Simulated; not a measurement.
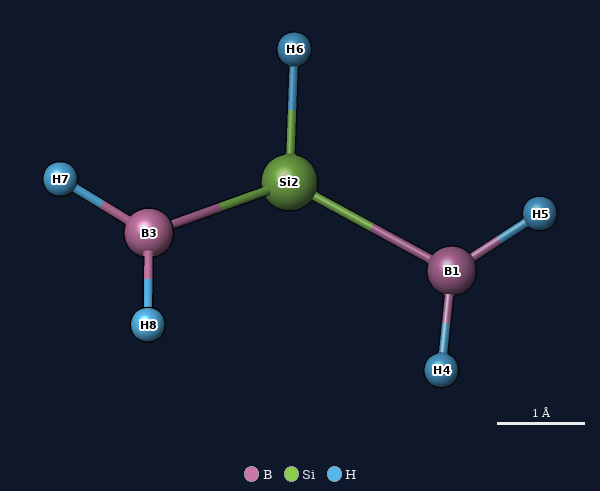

*The input geometry (ball-and-stick view, seen at a tilt; atoms are numbered from 1 in the order of the input).*

Bond lengths as drawn: B–H 1.17 to 1.28 Å, B–Si 2.07 to 2.14 Å and H–Si 1.53 Å.

# B2SiH5: molecular dynamics (part 1 of 6)

B2SiH5, multiplicity 2, SMILES B[SiH]B, computed with UKS PBE/6-31G.

It belongs to a series of runs on one base structure; here: dynamics from the last frame of an earlier run. Figures and captions count atoms from 1; the log counts them from 0 in places.

### Input file
```yaml
crystal:
  periodic: [false, false, false]
  atoms:
    - { symbol: B, position_ang: [-1.156562, 0.804782, -1.246133] }
    - { symbol: Si, position_ang: [-0.03342, 0.448651, 0.535287] }
    - { symbol: B, position_ang: [1.18858, -1.217744, 0.680044] }
    - { symbol: H, position_ang: [-1.538858, -0.179148, -1.753281] }
    - { symbol: H, position_ang: [-1.304322, 1.958266, -1.599978] }
    - { symbol: H, position_ang: [0.722089, 1.649945, 1.11668] }
    - { symbol: H, position_ang: [2.007566, -1.404112, 1.538139] }
    - { symbol: H, position_ang: [1.201303, -2.16262, -0.184682] }
magnetization:
  spin_polarized: true
  initial_magnetization: 1
basis:
  gaussian: { orbitals: "6-31G" }
hamiltonian:
  xc: pbe
md:
  timestep: 1.0
  n_steps: 400
  ensemble: nve
  temperature: 700.0
  initial_velocities: maxwell_boltzmann
  seed: 904486
```

Run on 1 thread of Arm Neoverse N1, 24 GiB of memory available, shared host.

Command:
```bash
dft run input.yaml --threads 1 --pin off --max-ram 2048MiB --backend cpu --events-out ev --progress --plain --runs-dir out
```

### The program's output
```
Engine: dft, aarch64-unknown-linux-gnu
Functional definition: PBE
  parameter kappa = 0.804
  parameter beta = 0.06672455060314922
  exchange = pbe_x(kappa = kappa, mu = beta*pi^2/3)
  correlation = pbe_c(beta = beta)
583 factors; integrals over basis functions are off by at most 2.5e-4 eV
mean field evaluation 1: about -9298.4643 eV, gradient 1.5e1 eV
mean field evaluation 2: about -9297.5623 eV, gradient 1.8e1 eV
mean field evaluation 4: about -9300.3251 eV, gradient 8.2e-1 eV
mean field evaluation 8: about -9300.3267 eV, gradient 2.6e-2 eV
mean field -9300.32668096 eV, -341.7807015374 hartree, gradient 2.8e-5 eV, S^2 0.753266; 0 other end points of the search recorded, 0 dependent functions left out
the calculation of the forces begins
reference -9300.32671535 eV, -341.7807028014 hartree; 15, 14 occupied and 26, 27 virtual orbitals, 583 factors
md step     0: t =     0.00 fs  T =   700.0 K  F+E_penalty+E_count = -9300.32668096 eV  E_kin = 0.542892 eV  conserved = -9299.78378896 eV  (25 SCF iters)
these checks for a lower state are left out or cut short: starts, cluster_reference, orbital_swaps, neighbouring_geometries, increment
583 factors; integrals over basis functions are off by at most 2.3e-4 eV
mean field evaluation 16: about -9300.3847 eV, gradient 1.1e0 eV
mean field -9300.39328668 eV, -341.7831492525 hartree, gradient 4.6e-5 eV, S^2 0.753221; 0 other end points of the search recorded, 0 dependent functions left out
the calculation of the forces begins
reference -9300.39332094 eV, -341.7831505114 hartree; 15, 14 occupied and 26, 27 virtual orbitals, 583 factors
md step     1: t =     1.00 fs  T =   780.8 K  F+E_penalty+E_count = -9300.39328668 eV  E_kin = 0.605589 eV  conserved = -9299.78769748 eV  (24 SCF iters)
[... from here on the SCF iterations and repeated set-up lines of each step are left out, up to the last step ...]
md step     2: t =     2.00 fs  T =   763.6 K  F+E_penalty+E_count = -9300.38021071 eV  E_kin = 0.592206 eV  conserved = -9299.78800496 eV  (24 SCF iters)
md step     3: t =     3.00 fs  T =   656.5 K  F+E_penalty+E_count = -9300.29145190 eV  E_kin = 0.509122 eV  conserved = -9299.78232949 eV  (24 SCF iters)
md step     4: t =     4.00 fs  T =   567.5 K  F+E_penalty+E_count = -9300.21633243 eV  E_kin = 0.440115 eV  conserved = -9299.77621754 eV  (24 SCF iters)
md step     5: t =     5.00 fs  T =   596.0 K  F+E_penalty+E_count = -9300.24144605 eV  E_kin = 0.462230 eV  conserved = -9299.77921602 eV  (24 SCF iters)
md step     6: t =     6.00 fs  T =   695.9 K  F+E_penalty+E_count = -9300.32589911 eV  E_kin = 0.539723 eV  conserved = -9299.78617611 eV  (25 SCF iters)
md step     7: t =     7.00 fs  T =   746.0 K  F+E_penalty+E_count = -9300.36662706 eV  E_kin = 0.578582 eV  conserved = -9299.78804521 eV  (25 SCF iters)
md step     8: t =     8.00 fs  T =   697.2 K  F+E_penalty+E_count = -9300.32630274 eV  E_kin = 0.540728 eV  conserved = -9299.78557438 eV  (25 SCF iters)
md step     9: t =     9.00 fs  T =   586.1 K  F+E_penalty+E_count = -9300.23661371 eV  E_kin = 0.454587 eV  conserved = -9299.78202629 eV  (25 SCF iters)
md step    10: t =    10.00 fs  T =   480.6 K  F+E_penalty+E_count = -9300.15178344 eV  E_kin = 0.372748 eV  conserved = -9299.77903561 eV  (24 SCF iters)
md step    11: t =    11.00 fs  T =   438.9 K  F+E_penalty+E_count = -9300.11839030 eV  E_kin = 0.340385 eV  conserved = -9299.77800547 eV  (25 SCF iters)
md step    12: t =    12.00 fs  T =   479.4 K  F+E_penalty+E_count = -9300.15175056 eV  E_kin = 0.371815 eV  conserved = -9299.77993582 eV  (24 SCF iters)
md step    13: t =    13.00 fs  T =   565.2 K  F+E_penalty+E_count = -9300.22220677 eV  E_kin = 0.438339 eV  conserved = -9299.78386728 eV  (24 SCF iters)
md step    14: t =    14.00 fs  T =   623.6 K  F+E_penalty+E_count = -9300.27092303 eV  E_kin = 0.483632 eV  conserved = -9299.78729142 eV  (24 SCF iters)
md step    15: t =    15.00 fs  T =   598.4 K  F+E_penalty+E_count = -9300.25092737 eV  E_kin = 0.464127 eV  conserved = -9299.78680081 eV  (24 SCF iters)
md step    16: t =    16.00 fs  T =   515.0 K  F+E_penalty+E_count = -9300.17977169 eV  E_kin = 0.399421 eV  conserved = -9299.78035065 eV  (24 SCF iters)
md step    17: t =    17.00 fs  T =   492.3 K  F+E_penalty+E_count = -9300.15712116 eV  E_kin = 0.381809 eV  conserved = -9299.77531266 eV  (24 SCF iters)
md step    18: t =    18.00 fs  T =   609.5 K  F+E_penalty+E_count = -9300.25311013 eV  E_kin = 0.472701 eV  conserved = -9299.78040925 eV  (25 SCF iters)
md step    19: t =    19.00 fs  T =   786.3 K  F+E_penalty+E_count = -9300.39717685 eV  E_kin = 0.609848 eV  conserved = -9299.78732920 eV  (24 SCF iters)
md step    20: t =    20.00 fs  T =   897.0 K  F+E_penalty+E_count = -9300.48395398 eV  E_kin = 0.695694 eV  conserved = -9299.78825985 eV  (26 SCF iters)
md step    21: t =    21.00 fs  T =   906.6 K  F+E_penalty+E_count = -9300.48885239 eV  E_kin = 0.703143 eV  conserved = -9299.78570926 eV  (25 SCF iters)
md step    22: t =    22.00 fs  T =   855.7 K  F+E_penalty+E_count = -9300.44630338 eV  E_kin = 0.663665 eV  conserved = -9299.78263855 eV  (24 SCF iters)
md step    23: t =    23.00 fs  T =   805.4 K  F+E_penalty+E_count = -9300.40466278 eV  E_kin = 0.624622 eV  conserved = -9299.78004033 eV  (24 SCF iters)
md step    24: t =    24.00 fs  T =   805.7 K  F+E_penalty+E_count = -9300.40429548 eV  E_kin = 0.624874 eV  conserved = -9299.77942132 eV  (24 SCF iters)
md step    25: t =    25.00 fs  T =   865.1 K  F+E_penalty+E_count = -9300.45298821 eV  E_kin = 0.670936 eV  conserved = -9299.78205213 eV  (25 SCF iters)
md step    26: t =    26.00 fs  T =   932.2 K  F+E_penalty+E_count = -9300.50946999 eV  E_kin = 0.723001 eV  conserved = -9299.78646906 eV  (24 SCF iters)
md step    27: t =    27.00 fs  T =   925.4 K  F+E_penalty+E_count = -9300.50704065 eV  E_kin = 0.717734 eV  conserved = -9299.78930708 eV  (24 SCF iters)
md step    28: t =    28.00 fs  T =   800.1 K  F+E_penalty+E_count = -9300.40744164 eV  E_kin = 0.620506 eV  conserved = -9299.78693528 eV  (24 SCF iters)
md step    29: t =    29.00 fs  T =   613.7 K  F+E_penalty+E_count = -9300.25502390 eV  E_kin = 0.475967 eV  conserved = -9299.77905732 eV  (24 SCF iters)
md step    30: t =    30.00 fs  T =   506.4 K  F+E_penalty+E_count = -9300.16784976 eV  E_kin = 0.392776 eV  conserved = -9299.77507405 eV  (24 SCF iters)
md step    31: t =    31.00 fs  T =   543.3 K  F+E_penalty+E_count = -9300.20222798 eV  E_kin = 0.421334 eV  conserved = -9299.78089374 eV  (24 SCF iters)
md step    32: t =    32.00 fs  T =   632.3 K  F+E_penalty+E_count = -9300.27706763 eV  E_kin = 0.490398 eV  conserved = -9299.78666973 eV  (26 SCF iters)
md step    33: t =    33.00 fs  T =   663.4 K  F+E_penalty+E_count = -9300.30120312 eV  E_kin = 0.514479 eV  conserved = -9299.78672434 eV  (25 SCF iters)
md step    34: t =    34.00 fs  T =   618.4 K  F+E_penalty+E_count = -9300.26352144 eV  E_kin = 0.479645 eV  conserved = -9299.78387642 eV  (25 SCF iters)
md step    35: t =    35.00 fs  T =   545.0 K  F+E_penalty+E_count = -9300.20337835 eV  E_kin = 0.422646 eV  conserved = -9299.78073235 eV  (26 SCF iters)
md step    36: t =    36.00 fs  T =   502.9 K  F+E_penalty+E_count = -9300.16881891 eV  E_kin = 0.390054 eV  conserved = -9299.77876444 eV  (25 SCF iters)
md step    37: t =    37.00 fs  T =   529.1 K  F+E_penalty+E_count = -9300.18967317 eV  E_kin = 0.410357 eV  conserved = -9299.77931585 eV  (24 SCF iters)
md step    38: t =    38.00 fs  T =   612.3 K  F+E_penalty+E_count = -9300.25713185 eV  E_kin = 0.474879 eV  conserved = -9299.78225255 eV  (24 SCF iters)
md step    39: t =    39.00 fs  T =   696.5 K  F+E_penalty+E_count = -9300.32605897 eV  E_kin = 0.540212 eV  conserved = -9299.78584723 eV  (24 SCF iters)
md step    40: t =    40.00 fs  T =   714.0 K  F+E_penalty+E_count = -9300.34177412 eV  E_kin = 0.553744 eV  conserved = -9299.78803025 eV  (25 SCF iters)
md step    41: t =    41.00 fs  T =   630.9 K  F+E_penalty+E_count = -9300.27545805 eV  E_kin = 0.489331 eV  conserved = -9299.78612716 eV  (25 SCF iters)
md step    42: t =    42.00 fs  T =   494.8 K  F+E_penalty+E_count = -9300.16349891 eV  E_kin = 0.383749 eV  conserved = -9299.77975031 eV  (26 SCF iters)
md step    43: t =    43.00 fs  T =   418.4 K  F+E_penalty+E_count = -9300.10125334 eV  E_kin = 0.324527 eV  conserved = -9299.77672654 eV  (24 SCF iters)
md step    44: t =    44.00 fs  T =   451.5 K  F+E_penalty+E_count = -9300.13166775 eV  E_kin = 0.350155 eV  conserved = -9299.78151227 eV  (24 SCF iters)
md step    45: t =    45.00 fs  T =   519.5 K  F+E_penalty+E_count = -9300.18865336 eV  E_kin = 0.402936 eV  conserved = -9299.78571750 eV  (25 SCF iters)
md step    46: t =    46.00 fs  T =   541.7 K  F+E_penalty+E_count = -9300.20531302 eV  E_kin = 0.420090 eV  conserved = -9299.78522253 eV  (25 SCF iters)
md step    47: t =    47.00 fs  T =   512.8 K  F+E_penalty+E_count = -9300.18050328 eV  E_kin = 0.397672 eV  conserved = -9299.78283166 eV  (25 SCF iters)
md step    48: t =    48.00 fs  T =   472.6 K  F+E_penalty+E_count = -9300.14716440 eV  E_kin = 0.366559 eV  conserved = -9299.78060500 eV  (25 SCF iters)
md step    49: t =    49.00 fs  T =   463.0 K  F+E_penalty+E_count = -9300.13861348 eV  E_kin = 0.359113 eV  conserved = -9299.77950037 eV  (25 SCF iters)
md step    50: t =    50.00 fs  T =   503.4 K  F+E_penalty+E_count = -9300.17080226 eV  E_kin = 0.390441 eV  conserved = -9299.78036122 eV  (25 SCF iters)
md step    51: t =    51.00 fs  T =   577.0 K  F+E_penalty+E_count = -9300.23040907 eV  E_kin = 0.447534 eV  conserved = -9299.78287552 eV  (26 SCF iters)
md step    52: t =    52.00 fs  T =   637.7 K  F+E_penalty+E_count = -9300.28015450 eV  E_kin = 0.494592 eV  conserved = -9299.78556217 eV  (25 SCF iters)
md step    53: t =    53.00 fs  T =   638.0 K  F+E_penalty+E_count = -9300.28150504 eV  E_kin = 0.494801 eV  conserved = -9299.78670385 eV  (26 SCF iters)
md step    54: t =    54.00 fs  T =   564.6 K  F+E_penalty+E_count = -9300.22241700 eV  E_kin = 0.437851 eV  conserved = -9299.78456563 eV  (26 SCF iters)
md step    55: t =    55.00 fs  T =   465.6 K  F+E_penalty+E_count = -9300.14103425 eV  E_kin = 0.361127 eV  conserved = -9299.77990718 eV  (26 SCF iters)
md step    56: t =    56.00 fs  T =   423.2 K  F+E_penalty+E_count = -9300.10678512 eV  E_kin = 0.328204 eV  conserved = -9299.77858072 eV  (26 SCF iters)
md step    57: t =    57.00 fs  T =   459.9 K  F+E_penalty+E_count = -9300.13900626 eV  E_kin = 0.356687 eV  conserved = -9299.78231896 eV  (25 SCF iters)
md step    58: t =    58.00 fs  T =   515.8 K  F+E_penalty+E_count = -9300.18513484 eV  E_kin = 0.400046 eV  conserved = -9299.78508878 eV  (25 SCF iters)
md step    59: t =    59.00 fs  T =   535.6 K  F+E_penalty+E_count = -9300.20002842 eV  E_kin = 0.415378 eV  conserved = -9299.78465029 eV  (25 SCF iters)
md step    60: t =    60.00 fs  T =   518.8 K  F+E_penalty+E_count = -9300.18496213 eV  E_kin = 0.402323 eV  conserved = -9299.78263958 eV  (25 SCF iters)
md step    61: t =    61.00 fs  T =   501.2 K  F+E_penalty+E_count = -9300.16901450 eV  E_kin = 0.388722 eV  conserved = -9299.78029291 eV  (25 SCF iters)
md step    62: t =    62.00 fs  T =   525.8 K  F+E_penalty+E_count = -9300.18705422 eV  E_kin = 0.407819 eV  conserved = -9299.77923521 eV  (25 SCF iters)
md step    63: t =    63.00 fs  T =   610.6 K  F+E_penalty+E_count = -9300.25419180 eV  E_kin = 0.473561 eV  conserved = -9299.78063120 eV  (26 SCF iters)
md step    64: t =    64.00 fs  T =   730.6 K  F+E_penalty+E_count = -9300.34993423 eV  E_kin = 0.566600 eV  conserved = -9299.78333425 eV  (25 SCF iters)
md step    65: t =    65.00 fs  T =   836.7 K  F+E_penalty+E_count = -9300.43443584 eV  E_kin = 0.648875 eV  conserved = -9299.78556060 eV  (25 SCF iters)
md step    66: t =    66.00 fs  T =   887.8 K  F+E_penalty+E_count = -9300.47512943 eV  E_kin = 0.688519 eV  conserved = -9299.78661028 eV  (24 SCF iters)
md step    67: t =    67.00 fs  T =   870.6 K  F+E_penalty+E_count = -9300.46064649 eV  E_kin = 0.675174 eV  conserved = -9299.78547291 eV  (24 SCF iters)
md step    68: t =    68.00 fs  T =   815.9 K  F+E_penalty+E_count = -9300.41480140 eV  E_kin = 0.632810 eV  conserved = -9299.78199151 eV  (25 SCF iters)
md step    69: t =    69.00 fs  T =   786.0 K  F+E_penalty+E_count = -9300.39030274 eV  E_kin = 0.609617 eV  conserved = -9299.78068600 eV  (25 SCF iters)
md step    70: t =    70.00 fs  T =   802.6 K  F+E_penalty+E_count = -9300.40580378 eV  E_kin = 0.622431 eV  conserved = -9299.78337234 eV  (24 SCF iters)
md step    71: t =    71.00 fs  T =   822.9 K  F+E_penalty+E_count = -9300.42342462 eV  E_kin = 0.638210 eV  conserved = -9299.78521430 eV  (25 SCF iters)
md step    72: t =    72.00 fs  T =   807.6 K  F+E_penalty+E_count = -9300.41122738 eV  E_kin = 0.626351 eV  conserved = -9299.78487629 eV  (25 SCF iters)
md step    73: t =    73.00 fs  T =   754.3 K  F+E_penalty+E_count = -9300.36878745 eV  E_kin = 0.585036 eV  conserved = -9299.78375097 eV  (25 SCF iters)
md step    74: t =    74.00 fs  T =   683.5 K  F+E_penalty+E_count = -9300.31198797 eV  E_kin = 0.530097 eV  conserved = -9299.78189129 eV  (25 SCF iters)
md step    75: t =    75.00 fs  T =   629.4 K  F+E_penalty+E_count = -9300.26825502 eV  E_kin = 0.488146 eV  conserved = -9299.78010875 eV  (24 SCF iters)
md step    76: t =    76.00 fs  T =   622.7 K  F+E_penalty+E_count = -9300.26299535 eV  E_kin = 0.482937 eV  conserved = -9299.78005827 eV  (24 SCF iters)
md step    77: t =    77.00 fs  T =   663.9 K  F+E_penalty+E_count = -9300.29665898 eV  E_kin = 0.514903 eV  conserved = -9299.78175638 eV  (26 SCF iters)
md step    78: t =    78.00 fs  T =   721.9 K  F+E_penalty+E_count = -9300.34382104 eV  E_kin = 0.559895 eV  conserved = -9299.78392645 eV  (26 SCF iters)
md step    79: t =    79.00 fs  T =   756.3 K  F+E_penalty+E_count = -9300.37193051 eV  E_kin = 0.586533 eV  conserved = -9299.78539793 eV  (25 SCF iters)
md step    80: t =    80.00 fs  T =   743.7 K  F+E_penalty+E_count = -9300.36155259 eV  E_kin = 0.576791 eV  conserved = -9299.78476188 eV  (24 SCF iters)
md step    81: t =    81.00 fs  T =   699.9 K  F+E_penalty+E_count = -9300.32536980 eV  E_kin = 0.542781 eV  conserved = -9299.78258908 eV  (25 SCF iters)
md step    82: t =    82.00 fs  T =   661.6 K  F+E_penalty+E_count = -9300.29550447 eV  E_kin = 0.513111 eV  conserved = -9299.78239354 eV  (26 SCF iters)
md step    83: t =    83.00 fs  T =   636.6 K  F+E_penalty+E_count = -9300.27731585 eV  E_kin = 0.493685 eV  conserved = -9299.78363134 eV  (26 SCF iters)
md step    84: t =    84.00 fs  T =   608.2 K  F+E_penalty+E_count = -9300.25508845 eV  E_kin = 0.471678 eV  conserved = -9299.78341081 eV  (27 SCF iters)
md step    85: t =    85.00 fs  T =   574.6 K  F+E_penalty+E_count = -9300.22855231 eV  E_kin = 0.445635 eV  conserved = -9299.78291705 eV  (24 SCF iters)
md step    86: t =    86.00 fs  T =   541.6 K  F+E_penalty+E_count = -9300.20285679 eV  E_kin = 0.420057 eV  conserved = -9299.78279967 eV  (25 SCF iters)
md step    87: t =    87.00 fs  T =   513.3 K  F+E_penalty+E_count = -9300.18010466 eV  E_kin = 0.398075 eV  conserved = -9299.78202998 eV  (24 SCF iters)
md step    88: t =    88.00 fs  T =   501.5 K  F+E_penalty+E_count = -9300.17029259 eV  E_kin = 0.388978 eV  conserved = -9299.78131431 eV  (24 SCF iters)
md step    89: t =    89.00 fs  T =   516.8 K  F+E_penalty+E_count = -9300.18245709 eV  E_kin = 0.400805 eV  conserved = -9299.78165258 eV  (25 SCF iters)
md step    90: t =    90.00 fs  T =   553.9 K  F+E_penalty+E_count = -9300.21188551 eV  E_kin = 0.429591 eV  conserved = -9299.78229473 eV  (25 SCF iters)
md step    91: t =    91.00 fs  T =   601.5 K  F+E_penalty+E_count = -9300.24909607 eV  E_kin = 0.466501 eV  conserved = -9299.78259477 eV  (24 SCF iters)
md step    92: t =    92.00 fs  T =   652.4 K  F+E_penalty+E_count = -9300.28883099 eV  E_kin = 0.505954 eV  conserved = -9299.78287700 eV  (25 SCF iters)
md step    93: t =    93.00 fs  T =   702.1 K  F+E_penalty+E_count = -9300.32746059 eV  E_kin = 0.544502 eV  conserved = -9299.78295847 eV  (25 SCF iters)
md step    94: t =    94.00 fs  T =   746.9 K  F+E_penalty+E_count = -9300.36297466 eV  E_kin = 0.579289 eV  conserved = -9299.78368586 eV  (25 SCF iters)
md step    95: t =    95.00 fs  T =   771.4 K  F+E_penalty+E_count = -9300.38365611 eV  E_kin = 0.598236 eV  conserved = -9299.78542054 eV  (26 SCF iters)
md step    96: t =    96.00 fs  T =   752.1 K  F+E_penalty+E_count = -9300.36828668 eV  E_kin = 0.583296 eV  conserved = -9299.78499049 eV  (25 SCF iters)
md step    97: t =    97.00 fs  T =   700.6 K  F+E_penalty+E_count = -9300.32578001 eV  E_kin = 0.543388 eV  conserved = -9299.78239161 eV  (26 SCF iters)
md step    98: t =    98.00 fs  T =   658.0 K  F+E_penalty+E_count = -9300.29220524 eV  E_kin = 0.510344 eV  conserved = -9299.78186158 eV  (26 SCF iters)
md step    99: t =    99.00 fs  T =   635.2 K  F+E_penalty+E_count = -9300.27597185 eV  E_kin = 0.492651 eV  conserved = -9299.78332078 eV  (25 SCF iters)
md step   100: t =   100.00 fs  T =   609.3 K  F+E_penalty+E_count = -9300.25644857 eV  E_kin = 0.472551 eV  conserved = -9299.78389747 eV  (25 SCF iters)
md step   101: t =   101.00 fs  T =   565.8 K  F+E_penalty+E_count = -9300.22232911 eV  E_kin = 0.438841 eV  conserved = -9299.78348826 eV  (25 SCF iters)
md step   102: t =   102.00 fs  T =   508.9 K  F+E_penalty+E_count = -9300.17764984 eV  E_kin = 0.394695 eV  conserved = -9299.78295501 eV  (25 SCF iters)
md step   103: t =   103.00 fs  T =   450.9 K  F+E_penalty+E_count = -9300.13172430 eV  E_kin = 0.349712 eV  conserved = -9299.78201239 eV  (26 SCF iters)
md step   104: t =   104.00 fs  T =   412.5 K  F+E_penalty+E_count = -9300.10078025 eV  E_kin = 0.319891 eV  conserved = -9299.78088921 eV  (25 SCF iters)
md step   105: t =   105.00 fs  T =   414.2 K  F+E_penalty+E_count = -9300.10225556 eV  E_kin = 0.321214 eV  conserved = -9299.78104172 eV  (25 SCF iters)
md step   106: t =   106.00 fs  T =   453.9 K  F+E_penalty+E_count = -9300.13467333 eV  E_kin = 0.352011 eV  conserved = -9299.78266217 eV  (27 SCF iters)
md step   107: t =   107.00 fs  T =   501.7 K  F+E_penalty+E_count = -9300.17387657 eV  E_kin = 0.389103 eV  conserved = -9299.78477387 eV  (25 SCF iters)
md step   108: t =   108.00 fs  T =   519.8 K  F+E_penalty+E_count = -9300.18862319 eV  E_kin = 0.403106 eV  conserved = -9299.78551766 eV  (25 SCF iters)
md step   109: t =   109.00 fs  T =   500.3 K  F+E_penalty+E_count = -9300.17081445 eV  E_kin = 0.388008 eV  conserved = -9299.78280661 eV  (25 SCF iters)
md step   110: t =   110.00 fs  T =   488.4 K  F+E_penalty+E_count = -9300.15898337 eV  E_kin = 0.378763 eV  conserved = -9299.78022082 eV  (25 SCF iters)
md step   111: t =   111.00 fs  T =   523.1 K  F+E_penalty+E_count = -9300.18762856 eV  E_kin = 0.405687 eV  conserved = -9299.78194140 eV  (25 SCF iters)
md step   112: t =   112.00 fs  T =   578.5 K  F+E_penalty+E_count = -9300.23307408 eV  E_kin = 0.448643 eV  conserved = -9299.78443102 eV  (25 SCF iters)
md step   113: t =   113.00 fs  T =   609.0 K  F+E_penalty+E_count = -9300.25692045 eV  E_kin = 0.472337 eV  conserved = -9299.78458329 eV  (25 SCF iters)
md step   114: t =   114.00 fs  T =   603.1 K  F+E_penalty+E_count = -9300.25152836 eV  E_kin = 0.467749 eV  conserved = -9299.78377930 eV  (25 SCF iters)
md step   115: t =   115.00 fs  T =   572.4 K  F+E_penalty+E_count = -9300.22695100 eV  E_kin = 0.443932 eV  conserved = -9299.78301942 eV  (25 SCF iters)
md step   116: t =   116.00 fs  T =   535.8 K  F+E_penalty+E_count = -9300.19705725 eV  E_kin = 0.415568 eV  conserved = -9299.78148962 eV  (25 SCF iters)
md step   117: t =   117.00 fs  T =   525.1 K  F+E_penalty+E_count = -9300.18696599 eV  E_kin = 0.407256 eV  conserved = -9299.77971048 eV  (25 SCF iters)
md step   118: t =   118.00 fs  T =   569.9 K  F+E_penalty+E_count = -9300.22230417 eV  E_kin = 0.442028 eV  conserved = -9299.78027587 eV  (25 SCF iters)
md step   119: t =   119.00 fs  T =   659.1 K  F+E_penalty+E_count = -9300.29434060 eV  E_kin = 0.511180 eV  conserved = -9299.78316105 eV  (25 SCF iters)
```

Timing: the PBE/6-31G dynamics run behind this (8 atoms in its input) took 19 min (wall time) on one thread of Arm Neoverse N1. The machine was shared, so the time is rough. The program was a development build.
